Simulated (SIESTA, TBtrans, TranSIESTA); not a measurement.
# Transport through 2 layers of 1T-ZrSe2 between Ca(111) leads, the lead typed as fcc, part 5 of 5

Aim: how much does the transmission of 2 layers of 1T-ZrSe2 between Ca(111) leads, the lead typed as fcc hang on the level of theory, and what does each level cost? The current runs along the third cell vector; the first and last atoms are layers of the leads.

SIESTA 5.4.2, TranSIESTA 5.4.2 and TBtrans 5.4.2; PBE, numerical atomic orbitals (DZP), PseudoDojo norm-conserving files converted to PSML; other levels are named step by step (the session's first sound run).

So far, conductance (G₀): step 4 (T(E) at 0 V, case PBE, DZP) 0.150; step 8 (transmission at zero bias, case basis TZP) 0.151; step 12 (transmission at zero bias, case basis TZP, energy shift 0.002 Ry) 0.147.

## (14) The junction at zero bias: mesh = 200

This step: PBE, numerical atomic orbitals (DZP), PseudoDojo norm-conserving files converted to PSML; open system by non-equilibrium Green functions (TranSIESTA 5.4.2).

Changed here: mesh cutoff 200 Ry. The real-space mesh must resolve the hardest pseudopotential. The electrode was run again at this level first.

DEV.fdf reads:

```
SystemLabel DEV
NumberOfAtoms 18
NumberOfSpecies 3
%block ChemicalSpeciesLabel
  1 20 Ca
  2 34 Se
  3 40 Zr
%endblock ChemicalSpeciesLabel
LatticeConstant 1.0 Ang
%block LatticeVectors
  3.903229 0.000000 0.000000
  1.951615 3.380296 0.000000
  0.000000 0.000000 49.016708
%endblock LatticeVectors
AtomicCoordinatesFormat Ang
%block AtomicCoordinatesAndAtomicSpecies
  0.000000 0.000000 1.593487 1
  1.951615 1.126765 4.780460 1
  3.903229 2.253531 7.967434 1
  0.000000 0.000000 11.154407 1
  1.951615 1.126765 14.341381 1
  3.903229 2.253531 17.528354 1
  0.000000 0.000000 19.828354 2
  1.951615 1.126765 21.418354 3
  3.903229 2.253531 23.008354 2
  0.000000 0.000000 26.008354 2
  1.951615 1.126765 27.598354 3
  3.903229 2.253531 29.188354 2
  0.000000 0.000000 31.488354 1
  1.951615 1.126765 34.675328 1
  3.903229 2.253531 37.862301 1
  0.000000 0.000000 41.049275 1
  1.951615 1.126765 44.236248 1
  3.903229 2.253531 47.423222 1
%endblock AtomicCoordinatesAndAtomicSpecies
XC.Functional GGA
XC.Authors PBE
PAO.BasisSize DZP
PAO.EnergyShift 0.01 Ry
PAO.SplitNorm 0.15
Mesh.Cutoff 200 Ry
ElectronicTemperature 300 K
Spin non-polarized
MaxSCFIterations 200
SCF.MustConverge true
SCF.DM.Tolerance 0.002
SCF.H.Tolerance 0.03 eV
TS.SCF.DM.Tolerance 0.0001
TS.SCF.H.Tolerance 2.205e-04 Ry
SCF.Mixer.Method Pulay
SCF.Mixer.Weight 0.05
SCF.Mixer.History 10
WriteMullikenPop 1
%block kgrid.MonkhorstPack
  8 0 0 0.0
  0 8 0 0.0
  0 0 2 0.0
%endblock kgrid.MonkhorstPack
%block TS.Elecs
  Left
  Right
%endblock TS.Elecs
%block TS.Elec.Left
  HS ELEC.TSHS
  DM-init bulk
  chemical-potential Left
  semi-inf-direction -A3
  electrode-position 1
  bulk true
  Eta 0.0001 eV
  Out-of-core true
  tbt.Out-of-core false
%endblock TS.Elec.Left
%block TS.Elec.Right
  HS ELEC.TSHS
  DM-init bulk
  chemical-potential Right
  semi-inf-direction +A3
  electrode-position end -1
  bulk true
  Eta 0.0001 eV
  Out-of-core true
  tbt.Out-of-core false
%endblock TS.Elec.Right
%block TS.ChemPots
  Left
  Right
%endblock TS.ChemPots
%block TS.ChemPot.Left
  mu V/2
  contour.eq
    begin
      C-Left
      T-Left
    end
%endblock TS.ChemPot.Left
%block TS.Contour.C-Left
  part circle
  from -70.0 eV + V/2 to -10 kT + V/2
  points 40
  method g-legendre
%endblock TS.Contour.C-Left
%block TS.Contour.T-Left
  part tail
  from prev to inf
  points 10
  method g-fermi
%endblock TS.Contour.T-Left
%block TS.ChemPot.Right
  mu -V/2
  contour.eq
    begin
      C-Right
      T-Right
    end
%endblock TS.ChemPot.Right
%block TS.Contour.C-Right
  part circle
  from -70.0 eV - V/2 to -10 kT - V/2
  points 40
  method g-legendre
%endblock TS.Contour.C-Right
%block TS.Contour.T-Right
  part tail
  from prev to inf
  points 10
  method g-fermi
%endblock TS.Contour.T-Right
TS.Elecs.Neglect.Principal true
TS.Contours.Eq.Pole 2.5 eV
%block TS.Contours.nEq
  neq
%endblock TS.Contours.nEq
%block TS.Contour.nEq.neq
  part line
  from -|V|/2 - 5 kT to |V|/2 + 5 kT
  delta 0.02 eV
  method mid-rule
%endblock TS.Contour.nEq.neq
Diag.ParallelOverK true
SaveElectrostaticPotential true
DM.UseSaveDM true
SolutionMethod transiesta
TS.Voltage 0 eV
TS.SCF.dQ.Converge false
TS.Contours.nEq.Eta 0.005 eV
```

Command:

```
$ OMP_NUM_THREADS=1 mpirun -n 4 siesta DEV.fdf > dzp.v0.scf0.out
```

The program printed:

```text
[...]
initatomlists: Number of atoms, orbitals, and projectors:     18   218   324
siesta: k-grid: Number of k-points = 77
ts: Voltage                                         =    0.0000 Volts
Attempting to read DM, EDM from TSDE file... Failed...
Attempting to read DM from file... Failed...
InitMesh: MESH = 30 x 30 x 432 = 388800
[...]
iscf     Eharris(eV)        E_KS(eV)     FreeEng(eV)     dDmax    Ef(eV) dHmax(eV)
[...]
ts-scf:   13   -31237.167880   -31237.169409   -31237.169409  0.000055 -3.492014  0.004087
[...]
ts-scf:   15   -31237.162633   -31237.165374   -31237.165374  0.000111 -3.492014  0.001867
ts-q:   147.807    29.777     0.206    29.777     0.206 -0.303E-02
ts-scf:   16   -31237.164779   -31237.165075   -31237.165075  0.000018 -3.492014  0.000714
[...]
SCF Convergence by DM+H criterion
max |DM_out - DM_in|         :     0.0000180477
max |H_out - H_in|      (eV) :     0.0007137332
     Q(TS) - Q(dev)          :    -0.0030332096
SCF cycle converged after 16 iterations
Total charge                  [Q]  :    207.99697
Excess charge                [dQ]  : -3.03321E-03
siesta:         Total =  -28577.933779
siesta:         Fermi =      -3.492014
Job completed
```

The job ended after 84 s (4 MPI ranks of Intel Xeon at 2.70GHz, shared host; peak memory 0.89 GiB).

The open region is not held to a fixed charge; it ends 0.0030 electron under neutrality, which is small. The largest force on an atom between the electrode layers and over 3 Å from them is 1.0 eV/Å, so this geometry lies well off its minimum at this level.

## (15) T(E) at 0 V: mesh = 200

This step: PBE, numerical atomic orbitals (DZP), PseudoDojo norm-conserving files converted to PSML; open system by non-equilibrium Green functions (TBtrans 5.4.2).

TBT.fdf reads:

```
TS.Voltage 0 eV
%block TBT.k
  14 0 0 0.0
  0 14 0 0.0
  0 0 1 0.0
%endblock TBT.k
%block TBT.Contour.line
  from -1.02 eV to 1.02 eV
  delta 0.04 eV
  method mid-rule
%endblock TBT.Contour.line
TBT.T.Bulk true
TBT.DOS.Gf true
TBT.T.Eig 0
TBT.Elecs.Eta 0.0001 eV
%include DEV.fdf
```

Command:

```
$ OMP_NUM_THREADS=1 mpirun -n 4 tbtrans TBT.fdf > dzp.v0.tbt0.out
```

The program printed:

```text
[set-up: chosen lines alone; mixer, timer, moment and ruler lines and repeats of a warning are left out throughout]
                           *  WELCOME TO TBtrans  *
reinit: Reading from file TBT.fdf
reinit: System Label: DEV
tbt: Number of transport k-points = 100
tbt: Electronic temperature (reference)             =  300.0000 K
tbt: No applied bias
tbt:           >> Electrodes <<
tbt: >> Left
tbt:   Chemical shift                               =    0.000000 eV
tbt:   Electronic temperature                       =  300.000000 K
[...]
tbt:   Electronic temperature                       =  300.000000 K
tbt:   Electrode self-energy imaginary Eta          =  0.1000E-03 eV
ts:              >> TBtrans contour <<
 Left principal cell is perfect!
 Right principal cell is perfect!
Region (12): [A]-device
  [ 4 -- 15 ]
  [ 1 -- 3 ]
  [ 4 -- 5 ]
  [ 16 -- 18 ]
  [ 14 -- 15 ]
Region (5): [TRI] device region
tbt: [memory] sum of electrode and sparse: 2.394 MB
tbt: Estimated file size of DEV.TBT.nc: 4.307 MB
[...]
Currents (ensure entire Fermi function window):
Left -> Right, V [V] / I [A]:  0.00000     V /  0.00000     A
Left -> Right, V [V] / P [W]:  0.00000     V /  0.00000     W
```

Wall time 14 s (4 MPI ranks); peak memory 0.2 GiB.

One spin. The transmission by energy, zero at the Fermi level:

```
energy (eV)  transmission
     -1.000       0.00670
     -0.800       0.00511
     -0.600        0.0234
     -0.400         0.100
     -0.200         0.139
      0.000         0.178
      0.120         0.214
      0.200         0.107
      0.240         0.153
      0.400         0.146
      0.480         0.199
      0.600        0.0719
      0.800         0.117
      0.920         0.251
      1.000         0.200
```

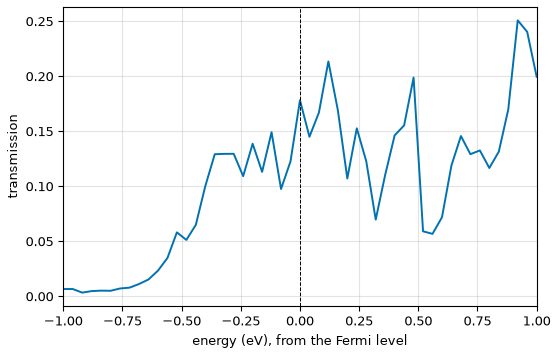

Transmission against energy.

The conductance is 0.150 G0, within 0.5 % of that of the case PBE, DZP. That is a thermal mean; T at the Fermi level itself gives 0.178 G0, and T(E) is not smooth near it. Per area that is a resistance of 0.0113 Ω µm², or 9.93 fΩ m² once the contact resistance of the lead's 1.206 channels (thermal mean) is taken off.

## (16) Results

```json
{
 "conductance, PBE, DZP": "0.150 G₀",
 "conductance, basis TZP": "0.151 G₀",
 "conductance, basis TZP, energy shift 0.002 Ry": "0.147 G₀",
 "conductance, mesh cutoff 200 Ry, no harm here": "0.150 G₀"
}
```

In words: The conductance is 0.150 G0 by PBE, DZP and spans 0.147 (basis TZP, energy shift 0.002 Ry) to 0.151 G0 (basis TZP) over the 3 levels of the ladder counted here; side tests aren't counted. So the choice matters little among these, but the smallest bases fail outright. In the case PBE, DZP the junction passes 12 % of what the lead's channels allow. Among rungs that give a conductance the cost spans 9.6 to 23 core-minutes on shared hosts, where costs within about 30 % count as alike and the number of cycles enters too; among the ladder's rungs the cheapest within 10 % of the conductance by PBE, DZP is PBE, DZP or basis TZP, a match at the Fermi level that need not hold over the whole curve. The geometry stands as built, unrelaxed; at zero bias the first case bears forces up to 1.0 eV/Å on atoms away from the electrode layers. In the case mesh cutoff 200 Ry, no harm here T(E) doesn't run one way near the Fermi level; it lies from 0.098 to 0.18 within 0.08 eV. The transverse mesh and the energy step were not refined, so the conductance is not shown to be converged. TranSIESTA warns that the electrodes have fewer than the 20 k-points along the current that it recommends. The spacings between layers are typed values. The barrier is strained to the lead's lattice, with one termination and registry; semilocal functionals give it too small a gap. Of the session's 19 records, 5 are not shown: repeated electrode runs and relaxations, cycles of the same form as earlier ones, some side tests of settings, or summaries that rest on unsound runs.

[Logs are printed without paths, hosts, clocks, repeated set-up lines and the standing remarks that a program may print on its own settings, such as how far it seeks lower states.]

[Hosts, paths, dates, database ids (printed as entryN), source tags and the programs' standing remarks are cut or masked in the printed files.]

[The hand estimate by Mott's formula is printed only where it lies within 25 % of the full integral.]
